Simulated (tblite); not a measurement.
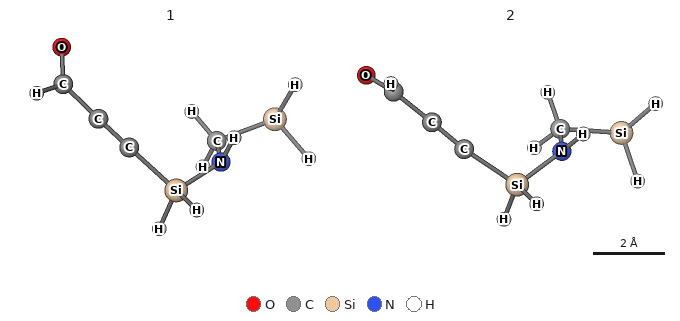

Two geometries of C4H8NOSi2 (multiplicity 2), drawn at one scale. One is the start of a relaxation, the other its converged end. Style: ball-and-stick. Shown at a tilt.

Method: GFN2-xTB geometry optimisation, gas phase in tblite. 

Which geometry has the lower energy?

Structure 2 is the relaxed one. The atom that moves furthest after the best rigid fit is the O atom (1.29 Å). Largest moves by element: O 1.29 Å, H 0.84 Å, Si 0.43 Å, C 0.37 Å, N 0.32 Å. Near-neighbour distances that change, for instance: C–Si 1.867 → 1.899 Å, H–Si 1.486 → 1.455 Å, N–Si 1.708 → 1.722 Å, C–O 1.221 → 1.208 Å. Among the angles between lasting bonds that change: Si–N–H 107.0° → 117.9°, H–Si–H 110.6° → 116.0°, H–Si–H 108.8° → 113.0°. Over 141 geometry steps the energy falls by 21.0 kJ/mol.

The GFN2-xTB geometry optimisation behind this (16 atoms in its input) took 1 s (wall time) on one thread of Arm Neoverse V2, with a peak memory of 0.18 GiB. The host was shared, so the time is rough.
